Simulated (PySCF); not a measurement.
## Run report: C12H14F2Mo, geometry relaxation (part 2 of 4)

C12H14F2Mo (Mo(C5H4Me)2F2); PBE0-D3(BJ)/def2-SVP geometry optimisation, gas phase (PySCF 2.14.0). It belongs to a series of runs on one base structure; here: ligand (both): Cl to F.

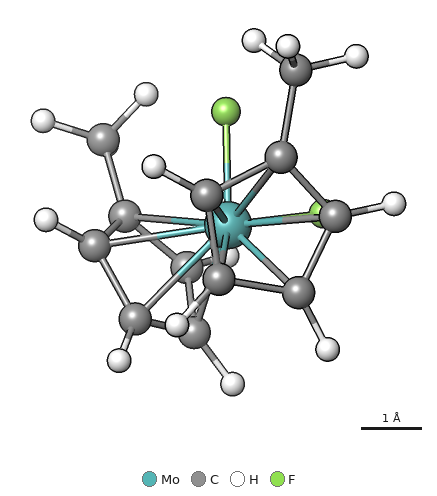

Figure 1. The geometry at step 14 of the log (ball-and-stick view, seen at a tilt).

**Trajectory as extended XYZ, continued**
```
29
Properties=species:S:1:pos:R:3:forces:R:3 step=9 energy=-19932.02934
Mo   -0.1035   -0.4400   -0.0517   -0.0176   0.0843  -0.0238
C     0.3765   -0.0519    2.2599   -0.0041  -0.0717   0.0604
C     1.7083    0.3796    2.7573   -0.0035   0.0048  -0.0272
C    -0.6570    0.8062    1.7859    0.0090   0.0272  -0.0524
C    -1.7531   -0.0279    1.3877   -0.0056  -0.0275  -0.0062
C    -1.3757   -1.4035    1.5456   -0.0026  -0.0013  -0.0166
C    -0.0611   -1.3831    2.0889    0.0059   0.0004   0.0303
H     2.3926   -0.4741    2.8387    0.0029  -0.0045   0.0052
H     1.6048    0.8483    3.7487    0.0041   0.0055   0.0027
H     2.1522    1.1018    2.0590    0.0034  -0.0093  -0.0012
H    -0.6396    1.8941    1.8100   -0.0083  -0.0009   0.0154
H    -2.7422    0.3289    1.1208    0.0005   0.0084   0.0114
H    -1.9947   -2.2826    1.3833    0.0015  -0.0044   0.0018
H     0.5670   -2.2595    2.2365    0.0061   0.0109   0.0008
C     0.1928    0.6104   -2.2222   -0.0115   0.0033  -0.0423
C     1.4460    1.2992   -2.6194    0.0254  -0.0215   0.0225
C    -0.0660   -0.7759   -2.3387   -0.0059  -0.0151  -0.0101
C    -1.3475   -1.0882   -1.7881   -0.0179   0.0118   0.0037
C    -1.8624    0.1518   -1.2910    0.0064  -0.0090  -0.0064
C    -0.8929    1.1859   -1.5169   -0.0072   0.0185   0.0145
H     1.3119    2.3889   -2.6373    0.0018  -0.0018  -0.0029
H     1.7852    0.9604   -3.6082   -0.0007  -0.0036  -0.0037
H     2.2189    1.0521   -1.8714   -0.0063   0.0086  -0.0021
H     0.6483   -1.5051   -2.7156   -0.0052  -0.0077   0.0036
H    -1.8608   -2.0453   -1.8408    0.0068  -0.0036   0.0004
H    -2.8701    0.3073   -0.9205   -0.0015   0.0033   0.0062
H    -1.0018    2.2423   -1.2755    0.0096  -0.0193   0.0042
F     1.7527    0.2265   -0.0352   -0.0015  -0.0025   0.0094
F     0.9515   -2.0887   -0.2592    0.0160   0.0167   0.0025
29
Properties=species:S:1:pos:R:3:forces:R:3 step=10 energy=-19932.03051
Mo   -0.1077   -0.4331   -0.0522    0.0162   0.0081  -0.0138
C     0.3802   -0.0559    2.2617   -0.0208  -0.0395   0.0339
C     1.7162    0.3683    2.7545   -0.0232   0.0031  -0.0186
C    -0.6526    0.8069    1.7918    0.0172   0.0176  -0.0437
C    -1.7514   -0.0232    1.3923   -0.0034  -0.0262   0.0036
C    -1.3764   -1.4005    1.5439   -0.0199   0.0177  -0.0156
C    -0.0615   -1.3847    2.0861    0.0055  -0.0190   0.0243
H     2.3920   -0.4914    2.8431    0.0060  -0.0009   0.0069
H     1.6179    0.8476    3.7414    0.0067   0.0055   0.0010
H     2.1652    1.0792    2.0480    0.0080  -0.0067  -0.0022
H    -0.6358    1.8948    1.8195    0.0037  -0.0014   0.0209
H    -2.7407    0.3380    1.1317    0.0011   0.0027   0.0013
H    -1.9975   -2.2777    1.3792    0.0022  -0.0045   0.0027
H     0.5640   -2.2636    2.2301    0.0096   0.0125  -0.0018
C     0.1908    0.6121   -2.2247   -0.0112  -0.0343  -0.0259
C     1.4487    1.2930   -2.6206    0.0179   0.0078   0.0247
C    -0.0743   -0.7739   -2.3388   -0.0123   0.0135  -0.0160
C    -1.3558   -1.0802   -1.7855   -0.0249   0.0247   0.0065
C    -1.8652    0.1626   -1.2887    0.0095  -0.0034  -0.0128
C    -0.8917    1.1924   -1.5177   -0.0059   0.0287   0.0114
H     1.3188    2.3833   -2.6478   -0.0034  -0.0061  -0.0086
H     1.7930    0.9455   -3.6045    0.0024  -0.0077  -0.0023
H     2.2155    1.0515   -1.8644   -0.0049  -0.0031  -0.0093
H     0.6352   -1.5079   -2.7154    0.0006  -0.0014   0.0031
H    -1.8713   -2.0361   -1.8364    0.0018  -0.0015   0.0051
H    -2.8714    0.3233   -0.9159   -0.0004   0.0009   0.0052
H    -0.9957    2.2495   -1.2774    0.0074  -0.0174   0.0038
F     1.7519    0.2245   -0.0355   -0.0079   0.0089   0.0018
F     0.9401   -2.0864   -0.2674    0.0227   0.0213   0.0144
29
Properties=species:S:1:pos:R:3:forces:R:3 step=11 energy=-19932.03152
Mo   -0.1116   -0.4268   -0.0530    0.0447  -0.0492   0.0035
C     0.3835   -0.0612    2.2639   -0.0202  -0.0017   0.0018
C     1.7235    0.3562    2.7516   -0.0242   0.0017  -0.0008
C    -0.6471    0.8070    1.7963    0.0069   0.0001  -0.0257
C    -1.7493   -0.0193    1.3967   -0.0026  -0.0089   0.0102
C    -1.3775   -1.3981    1.5427   -0.0213   0.0176  -0.0090
C    -0.0623   -1.3874    2.0846   -0.0039  -0.0289   0.0034
H     2.3911   -0.5090    2.8499    0.0042   0.0010   0.0076
H     1.6315    0.8484    3.7328    0.0047   0.0050  -0.0031
H     2.1785    1.0535    2.0355    0.0082  -0.0040  -0.0044
H    -0.6303    1.8947    1.8296    0.0131  -0.0015   0.0207
H    -2.7386    0.3464    1.1422    0.0014  -0.0019  -0.0078
H    -2.0007   -2.2734    1.3760    0.0007  -0.0011   0.0025
H     0.5614   -2.2681    2.2250    0.0092   0.0080  -0.0026
C     0.1880    0.6145   -2.2275   -0.0048  -0.0537   0.0003
C     1.4512    1.2865   -2.6223    0.0034   0.0233   0.0080
C    -0.0841   -0.7704   -2.3404   -0.0211   0.0253  -0.0157
C    -1.3653   -1.0706   -1.7836   -0.0190   0.0248   0.0045
C    -1.8682    0.1745   -1.2858    0.0056   0.0071  -0.0096
C    -0.8902    1.1999   -1.5172    0.0005   0.0201   0.0054
H     1.3265    2.3772   -2.6593   -0.0057  -0.0062  -0.0096
H     1.7989    0.9294   -3.6016    0.0040  -0.0073   0.0022
H     2.2125    1.0485   -1.8598   -0.0011  -0.0091  -0.0083
H     0.6206   -1.5089   -2.7173    0.0044   0.0032   0.0008
H    -1.8833   -2.0253   -1.8324   -0.0044   0.0020   0.0076
H    -2.8724    0.3400   -0.9097    0.0004   0.0005   0.0029
H    -0.9882    2.2570   -1.2755    0.0039  -0.0058   0.0019
F     1.7501    0.2245   -0.0364   -0.0103   0.0205  -0.0044
F     0.9324   -2.0820   -0.2742    0.0234   0.0191   0.0178
29
Properties=species:S:1:pos:R:3:forces:R:3 step=12 energy=-19932.03266
Mo   -0.1154   -0.4198   -0.0537    0.0736  -0.0905   0.0175
C     0.3878   -0.0693    2.2666   -0.0087   0.0309  -0.0304
C     1.7321    0.3398    2.7491   -0.0118   0.0005   0.0190
C    -0.6387    0.8062    1.8015   -0.0190  -0.0171  -0.0018
C    -1.7460   -0.0145    1.4022   -0.0022   0.0155   0.0153
C    -1.3793   -1.3951    1.5412   -0.0122   0.0047   0.0006
C    -0.0636   -1.3924    2.0827   -0.0175  -0.0259  -0.0213
H     2.3895   -0.5314    2.8631   -0.0014   0.0014   0.0074
H     1.6471    0.8507    3.7214    0.0001   0.0047  -0.0073
H     2.1960    1.0181    2.0204    0.0055  -0.0020  -0.0071
H    -0.6203    1.8935    1.8439    0.0201  -0.0006   0.0151
H    -2.7348    0.3568    1.1539    0.0021  -0.0052  -0.0137
H    -2.0056   -2.2679    1.3722   -0.0022   0.0032   0.0013
H     0.5581   -2.2752    2.2179    0.0050   0.0000  -0.0022
C     0.1844    0.6174   -2.2306    0.0051  -0.0520   0.0290
C     1.4531    1.2785   -2.6268   -0.0138   0.0236  -0.0159
C    -0.0977   -0.7652   -2.3428   -0.0334   0.0224  -0.0112
C    -1.3784   -1.0569   -1.7807   -0.0056   0.0144  -0.0014
C    -1.8716    0.1911   -1.2810    0.0015   0.0191  -0.0006
C    -0.8873    1.2102   -1.5150    0.0059   0.0021   0.0012
H     1.3344    2.3692   -2.6773   -0.0050  -0.0030  -0.0065
H     1.8030    0.9082   -3.6006    0.0042  -0.0044   0.0055
H     2.2097    1.0443   -1.8586    0.0027  -0.0086  -0.0016
H     0.6005   -1.5091   -2.7214    0.0050   0.0061  -0.0018
H    -1.9007   -2.0094   -1.8265   -0.0107   0.0056   0.0073
H    -2.8729    0.3629   -0.8999    0.0022   0.0011  -0.0016
H    -0.9768    2.2670   -1.2707    0.0009   0.0097  -0.0017
F     1.7479    0.2261   -0.0388   -0.0105   0.0305  -0.0073
F     0.9256   -2.0759   -0.2811    0.0200   0.0134   0.0144
29
Properties=species:S:1:pos:R:3:forces:R:3 step=13 energy=-19932.03423
Mo   -0.1199   -0.4102   -0.0540    0.1048  -0.1190   0.0205
C     0.3953   -0.0835    2.2698    0.0100   0.0553  -0.0600
C     1.7450    0.3129    2.7470    0.0089  -0.0012   0.0382
C    -0.6243    0.8039    1.8101   -0.0576  -0.0321   0.0307
C    -1.7398   -0.0067    1.4108   -0.0039   0.0412   0.0171
C    -1.3825   -1.3907    1.5388    0.0030  -0.0130   0.0122
C    -0.0658   -1.4016    2.0783   -0.0281  -0.0098  -0.0432
H     2.3855   -0.5668    2.8900   -0.0087   0.0002   0.0069
H     1.6687    0.8552    3.7027   -0.0058   0.0050  -0.0113
H     2.2246    0.9586    1.9985    0.0009  -0.0009  -0.0098
H    -0.6008    1.8904    1.8677    0.0247   0.0005   0.0024
H    -2.7272    0.3733    1.1704    0.0021  -0.0067  -0.0162
H    -2.0149   -2.2584    1.3661   -0.0055   0.0081  -0.0008
H     0.5521   -2.2881    2.2051   -0.0030  -0.0102  -0.0007
C     0.1792    0.6213   -2.2344    0.0164  -0.0296   0.0561
C     1.4545    1.2665   -2.6369   -0.0285   0.0091  -0.0417
C    -0.1199   -0.7570   -2.3464   -0.0472   0.0075  -0.0052
C    -1.3994   -1.0344   -1.7748    0.0137  -0.0011  -0.0090
C    -1.8755    0.2185   -1.2714   -0.0041   0.0299   0.0145
C    -0.8807    1.2266   -1.5098    0.0073  -0.0221   0.0010
H     1.3432    2.3567   -2.7094   -0.0016   0.0027  -0.0002
H     1.8055    0.8750   -3.6019    0.0031   0.0008   0.0077
H     2.2063    1.0397   -1.8621    0.0063  -0.0019   0.0080
H     0.5676   -1.5087   -2.7290    0.0035   0.0069  -0.0050
H    -1.9306   -1.9822   -1.8156   -0.0165   0.0097   0.0040
H    -2.8719    0.4010   -0.8824    0.0019   0.0024  -0.0071
H    -0.9562    2.2833   -1.2621   -0.0010   0.0246  -0.0076
F     1.7452    0.2301   -0.0437   -0.0080   0.0374  -0.0069
F     0.9174   -2.0669   -0.2909    0.0129   0.0062   0.0053
29
Properties=species:S:1:pos:R:3:forces:R:3 step=14 energy=-19932.03636
Mo   -0.1249   -0.3967   -0.0536    0.1324  -0.1251   0.0053
C     0.4076   -0.1064    2.2730    0.0273   0.0629  -0.0776
C     1.7646    0.2696    2.7452    0.0307  -0.0053   0.0490
C    -0.6014    0.7994    1.8241   -0.0989  -0.0389   0.0703
C    -1.7296    0.0058    1.4244   -0.0054   0.0575   0.0130
C    -1.3880   -1.3836    1.5351    0.0168  -0.0284   0.0228
C    -0.0698   -1.4166    2.0695   -0.0266   0.0188  -0.0533
H     2.3761   -0.6212    2.9392   -0.0159  -0.0018   0.0066
H     1.7001    0.8631    3.6706   -0.0105   0.0066  -0.0145
H     2.2696    0.8597    1.9673   -0.0040   0.0009  -0.0112
H    -0.5673    1.8841    1.9050    0.0250   0.0023  -0.0186
H    -2.7140    0.3994    1.1939    0.0018  -0.0062  -0.0127
H    -2.0312   -2.2422    1.3564   -0.0078   0.0110  -0.0034
H     0.5408   -2.3100    2.1831   -0.0143  -0.0202   0.0017
C     0.1722    0.6264   -2.2384    0.0252   0.0110   0.0720
C     1.4546    1.2486   -2.6552   -0.0348  -0.0178  -0.0554
C    -0.1550   -0.7441   -2.3509   -0.0596  -0.0136   0.0014
C    -1.4319   -0.9984   -1.7642    0.0315  -0.0178  -0.0151
C    -1.8796    0.2624   -1.2541   -0.0040   0.0335   0.0291
C    -0.8680    1.2519   -1.4996   -0.0006  -0.0436   0.0076
H     1.3524    2.3366   -2.7621    0.0035   0.0095   0.0071
H     1.8056    0.8242   -3.6064    0.0005   0.0065   0.0068
H     2.2021    1.0362   -1.8724    0.0077   0.0095   0.0163
H     0.5148   -1.5075   -2.7419   -0.0008   0.0047  -0.0075
H    -1.9793   -1.9373   -1.7973   -0.0201   0.0124  -0.0027
H    -2.8680    0.4625   -0.8536    0.0010   0.0036  -0.0137
H    -0.9211    2.3089   -1.2486   -0.0006   0.0332  -0.0150
F     1.7425    0.2376   -0.0522   -0.0026   0.0357  -0.0013
F     0.9067   -2.0542   -0.3060    0.0029  -0.0010  -0.0073
29
Properties=species:S:1:pos:R:3:forces:R:3 step=16 energy=-19932.04263
Mo   -0.1270   -0.3775   -0.0509    0.0942  -0.0309  -0.0490
C     0.4312   -0.1478    2.2725    0.0046   0.0069  -0.0240
C     1.7988    0.1894    2.7431    0.0280  -0.0085   0.0026
C    -0.5621    0.7892    1.8515   -0.0709  -0.0160   0.0928
C    -1.7109    0.0288    1.4492   -0.0033   0.0177  -0.0167
C    -1.3991   -1.3703    1.5294    0.0123  -0.0129   0.0218
C    -0.0784   -1.4439    2.0495    0.0143   0.0500  -0.0146
H     2.3453   -0.7119    3.0501   -0.0120  -0.0018   0.0072
H     1.7552    0.8871    3.5928   -0.0028   0.0095  -0.0068
H     2.3526    0.6573    1.9143   -0.0041  -0.0016  -0.0001
H    -0.5009    1.8697    1.9662    0.0048   0.0053  -0.0476
H    -2.6881    0.4460    1.2304   -0.0013  -0.0002   0.0099
H    -2.0649   -2.2091    1.3398   -0.0009   0.0023  -0.0052
H     0.5127   -2.3531    2.1412   -0.0213  -0.0141   0.0044
C     0.1630    0.6322   -2.2384    0.0076   0.0586   0.0218
C     1.4511    1.2158   -2.6909   -0.0005  -0.0381  -0.0084
C    -0.2203   -0.7215   -2.3572   -0.0325  -0.0242  -0.0015
C    -1.4894   -0.9318   -1.7418    0.0209  -0.0230  -0.0030
C    -1.8805    0.3424   -1.2157    0.0018   0.0066   0.0269
C    -0.8375    1.2947   -1.4741   -0.0190  -0.0213   0.0275
H     1.3587    2.2973   -2.8579    0.0059   0.0080   0.0065
H     1.7980    0.7356   -3.6162   -0.0034   0.0056  -0.0021
H     2.1982    1.0391   -1.8983    0.0003   0.0168   0.0075
H     0.4132   -1.5042   -2.7700   -0.0094  -0.0054  -0.0039
H    -2.0740   -1.8483   -1.7647   -0.0081   0.0053  -0.0137
H    -2.8538    0.5769   -0.7981   -0.0042   0.0039  -0.0122
H    -0.8493    2.3537   -1.2240    0.0047   0.0085  -0.0166
F     1.7427    0.2554   -0.0661    0.0044  -0.0027   0.0126
F     0.8959   -2.0335   -0.3352   -0.0101  -0.0041  -0.0160
29
Properties=species:S:1:pos:R:3:forces:R:3 step=17 energy=-19932.04470
Mo   -0.1258   -0.3733   -0.0501    0.0416   0.0018  -0.0572
C     0.4387   -0.1582    2.2704   -0.0173  -0.0091   0.0153
C     1.8099    0.1666    2.7404    0.0019  -0.0007  -0.0166
C    -0.5528    0.7863    1.8607   -0.0087  -0.0019   0.0687
C    -1.7060    0.0356    1.4569   -0.0034  -0.0106  -0.0287
C    -1.4020   -1.3661    1.5293   -0.0056   0.0086   0.0103
C    -0.0806   -1.4503    2.0432    0.0275   0.0289   0.0075
H     2.3315   -0.7341    3.0889   -0.0026  -0.0014   0.0081
H     1.7748    0.9005    3.5590    0.0035   0.0068  -0.0022
H     2.3785    0.5890    1.8967    0.0005  -0.0053   0.0029
H    -0.4815    1.8661    1.9772   -0.0061   0.0042  -0.0410
H    -2.6811    0.4590    1.2414   -0.0030   0.0006   0.0152
H    -2.0747   -2.1986    1.3366    0.0054  -0.0048  -0.0038
H     0.5018   -2.3656    2.1302   -0.0104  -0.0025   0.0037
C     0.1611    0.6329   -2.2357   -0.0112   0.0344  -0.0140
C     1.4501    1.2054   -2.6991    0.0163  -0.0169   0.0194
C    -0.2404   -0.7154   -2.3589   -0.0036  -0.0002  -0.0073
C    -1.5061   -0.9128   -1.7349    0.0027  -0.0047   0.0102
C    -1.8794    0.3649   -1.2023    0.0013  -0.0096   0.0127
C    -0.8275    1.3055   -1.4641   -0.0130   0.0077   0.0258
H     1.3598    2.2848   -2.8821    0.0016   0.0007  -0.0002
H     1.7959    0.7107   -3.6168   -0.0022   0.0002  -0.0042
H     2.1977    1.0422   -1.9036   -0.0034   0.0062  -0.0028
H     0.3804   -1.5036   -2.7805   -0.0073  -0.0064  -0.0001
H    -2.1040   -1.8208   -1.7575    0.0013  -0.0007  -0.0118
H    -2.8487    0.6103   -0.7820   -0.0047   0.0014  -0.0048
H    -0.8271    2.3659   -1.2175    0.0044  -0.0075  -0.0086
F     1.7448    0.2595   -0.0683    0.0035  -0.0180   0.0094
F     0.8935   -2.0287   -0.3469   -0.0089  -0.0010  -0.0057
29
Properties=species:S:1:pos:R:3:forces:R:3 step=18 energy=-19932.04556
Mo   -0.1253   -0.3709   -0.0504    0.0064  -0.0011  -0.0429
C     0.4423   -0.1625    2.2701   -0.0267  -0.0047   0.0270
C     1.8158    0.1552    2.7387   -0.0133   0.0036  -0.0164
C    -0.5487    0.7853    1.8657    0.0275   0.0028   0.0431
C    -1.7037    0.0389    1.4606    0.0008  -0.0187  -0.0274
C    -1.4031   -1.3636    1.5297   -0.0149   0.0176   0.0009
C    -0.0813   -1.4525    2.0408    0.0227   0.0071   0.0101
H     2.3220   -0.7438    3.1136    0.0018   0.0005   0.0073
H     1.7877    0.9113    3.5370    0.0050   0.0048  -0.0015
H     2.3931    0.5480    1.8864    0.0036  -0.0059   0.0009
H    -0.4724    1.8650    1.9785   -0.0097   0.0030  -0.0271
H    -2.6781    0.4655    1.2482   -0.0031  -0.0007   0.0129
H    -2.0788   -2.1932    1.3355    0.0083  -0.0082  -0.0021
H     0.4956   -2.3714    2.1266    0.0009   0.0045   0.0025
C     0.1598    0.6336   -2.2346   -0.0200   0.0077  -0.0244
C     1.4505    1.1992   -2.7018    0.0170   0.0024   0.0240
C    -0.2515   -0.7119   -2.3607    0.0103   0.0203  -0.0068
C    -1.5150   -0.9028   -1.7318   -0.0095   0.0077   0.0160
C    -1.8791    0.3764   -1.1951    0.0014  -0.0124  -0.0005
C    -0.8225    1.3111   -1.4586   -0.0020   0.0206   0.0153
H     1.3625    2.2775   -2.8932   -0.0014  -0.0035  -0.0038
H     1.7959    0.6970   -3.6154   -0.0005  -0.0026  -0.0026
H     2.1973    1.0427   -1.9042   -0.0034  -0.0029  -0.0063
H     0.3618   -1.5032   -2.7874   -0.0028  -0.0040   0.0021
H    -2.1199   -1.8061   -1.7559    0.0055  -0.0040  -0.0067
H    -2.8465    0.6276   -0.7738   -0.0019  -0.0018  -0.0004
H    -0.8155    2.3720   -1.2142    0.0022  -0.0109  -0.0011
F     1.7463    0.2596   -0.0688    0.0024  -0.0199   0.0043
F     0.8912   -2.0263   -0.3549   -0.0067  -0.0015   0.0038
29
Properties=species:S:1:pos:R:3:forces:R:3 step=19 energy=-19932.04607
Mo   -0.1250   -0.3696   -0.0512   -0.0193  -0.0200  -0.0156
C     0.4436   -0.1640    2.2713   -0.0238   0.0074   0.0240
C     1.8187    0.1496    2.7381   -0.0164   0.0066  -0.0068
C    -0.5469    0.7852    1.8683    0.0420   0.0012   0.0141
C    -1.7025    0.0407    1.4619    0.0030  -0.0134  -0.0189
C    -1.4035   -1.3620    1.5301   -0.0136   0.0164  -0.0061
C    -0.0817   -1.4528    2.0407    0.0083  -0.0095   0.0012
H     2.3131   -0.7462    3.1357    0.0028   0.0021   0.0055
H     1.7969    0.9245    3.5183    0.0034   0.0034  -0.0026
H     2.4028    0.5169    1.8789    0.0044  -0.0055  -0.0020
H    -0.4681    1.8654    1.9742   -0.0097   0.0011  -0.0079
H    -2.6769    0.4689    1.2526   -0.0029  -0.0023   0.0063
H    -2.0800   -2.1908    1.3349    0.0084  -0.0074   0.0003
H     0.4918   -2.3739    2.1269    0.0105   0.0086   0.0015
C     0.1589    0.6344   -2.2345   -0.0186  -0.0108  -0.0194
C     1.4519    1.1943   -2.7021    0.0087   0.0147   0.0140
C    -0.2585   -0.7093   -2.3627    0.0167   0.0294  -0.0024
C    -1.5205   -0.8966   -1.7306   -0.0152   0.0146   0.0150
C    -1.8788    0.3831   -1.1909   -0.0018  -0.0051  -0.0086
C    -0.8194    1.3146   -1.4550    0.0108   0.0192  -0.0006
H     1.3668    2.2720   -2.8991   -0.0028  -0.0047  -0.0043
H     1.7971    0.6872   -3.6132    0.0015  -0.0034  -0.0002
H     2.1973    1.0408   -1.9029   -0.0013  -0.0082  -0.0049
H     0.3495   -1.5029   -2.7928    0.0027  -0.0003   0.0028
H    -2.1296   -1.7971   -1.7568    0.0071  -0.0050  -0.0007
H    -2.8452    0.6379   -0.7693   -0.0002  -0.0039   0.0034
H    -0.8080    2.3755   -1.2117   -0.0012  -0.0070   0.0055
F     1.7477    0.2572   -0.0684    0.0020  -0.0146  -0.0022
F     0.8888   -2.0253   -0.3604   -0.0056  -0.0041   0.0096
```

Cost: the PBE0-D3(BJ)/def2-SVP geometry optimisation behind this (29 atoms in its input) took 17 min of wall time on 2 threads of Intel Xeon 6975P-C, with a peak memory of 2.8 GiB. The host was shared with other jobs.
